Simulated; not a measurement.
# CH₈AsBO: what the fields show

Input file:

```
crystal:
  periodic: [false, false, false]
  atoms:
    - { symbol: B, position_ang: [-0.302327, 1.397303, 1.132753] }
    - { symbol: O, position_ang: [0.570323, -1.148895, 0.396841] }
    - { symbol: C, position_ang: [-0.399562, -1.842939, -0.383006] }
    - { symbol: H, position_ang: [-1.477667, 1.102495, 1.069784] }
    - { symbol: H, position_ang: [0.312985, 1.352288, 2.1758] }
    - { symbol: H, position_ang: [0.89013, -0.388517, -0.121974] }
    - { symbol: As, position_ang: [0.536839, 2.371122, -0.430619] }
    - { symbol: H, position_ang: [-1.407923, -1.773835, 0.082007] }
    - { symbol: H, position_ang: [-0.126111, -2.918776, -0.443501] }
    - { symbol: H, position_ang: [-0.477084, -1.452824, -1.421167] }
    - { symbol: H, position_ang: [1.924826, 1.717936, -0.446436] }
    - { symbol: H, position_ang: [-0.044528, 1.584642, -1.610483] }
basis:
  gaussian: { orbitals: def2-SVP }
hamiltonian:
  xc: pbe
relax:
  f_tol: 0.03
  max_steps: 50
output:
  orbitals: {}
```

Command:

```sh
dft run input.yaml --threads 2 --pin off --max-ram 3072MiB --backend cpu --events-out ev --progress --plain --runs-dir out
```

The fields are those of the run's last geometry, not of the input's.

All numbers below come from an electronic-structure code, RKS PBE/def2-SVP.

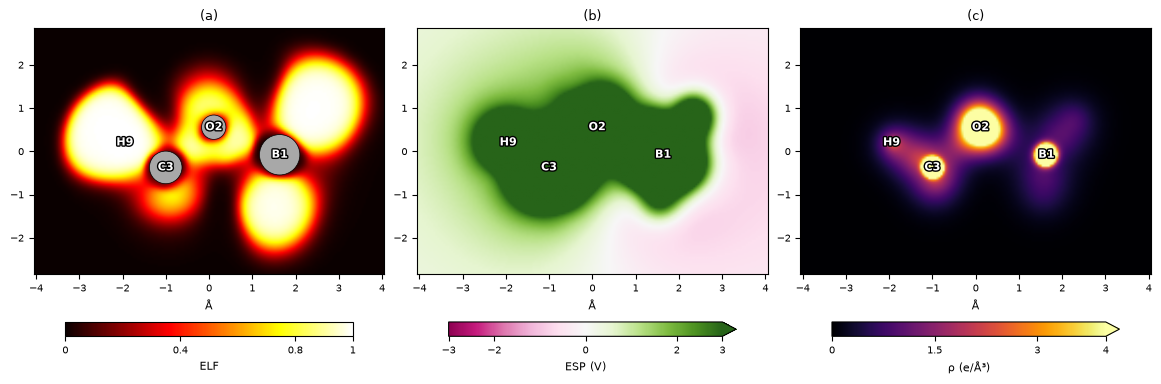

Figure 1. (a) ELF; (b) electrostatic potential; (c) total electron density on the plane of atoms O2, C3 and H9. Grey discs cover the atomic cores in the ELF map.

What does the map show?

Answer.
- Atoms in the plane: B, O, C and H.
- C–O (1.45 Å): ρ at the midpoint is about 1.9 e/Å³, with its minimum of 1.5 e/Å³ about 0.5 Å from C; the ELF peaks at about 0.90 between the atoms, as expected for a shared but strongly polarised pair.
- B–O (1.65 Å): ρ is about 0.98 e/Å³ halfway; the ELF peaks at about 0.90 between the atoms; a shared but strongly polarised pair.
- C–H (1.11 Å): the density is about 2 e/Å³ at the midpoint; the ELF climbs to about 1 towards the hydrogen, as it does in any bond to H: a covalent bond by its length.
- In this plane, outside the dense part of the molecule, the potential is most negative (−0.9 V) near H5, which lies off the plane.

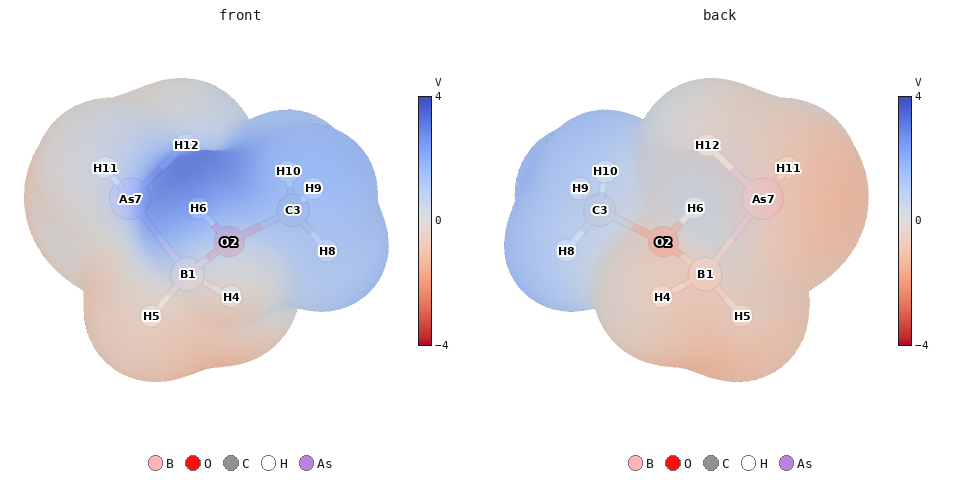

Figure 2. The molecular electrostatic potential painted on the density surface at 0.002 e/bohr³, seen from the front and from behind; the colour scale runs from red (negative) to blue (positive).

Describe the electrostatic potential map.

Answer. The most negative region (about −1.2 V) lies over As7, the most positive (about +3.0 V) over H6.

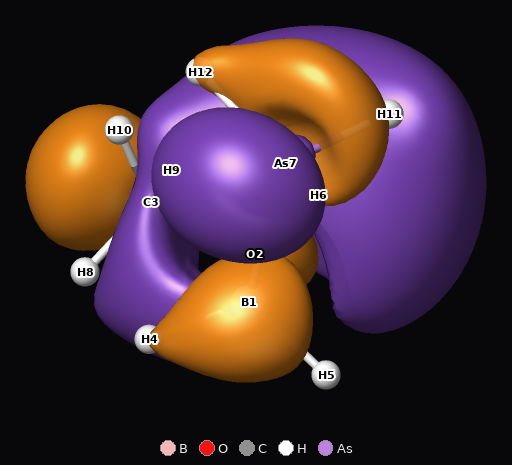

Figure 3. One frontier orbital at ±0.08 Å⁻³ᐟ² (orange and purple are the two phases), seen at an oblique angle.

Which orbital is it: HOMO or LUMO?

Answer. The LUMO, at −0.55 eV. By Hirshfeld shares it lies mainly on H6 (about 30 %), O2 (about 15 %), C3 (about 15 %), As7 (about 15 %) and B1 (about 5 %).

Time and hardware: the PBE/def2-SVP relaxation behind this (12 atoms in its input) took 39 s on 2 threads of Arm Neoverse V1, with a peak memory of 0.16 GiB. The host was shared with other jobs. The program was a development build.
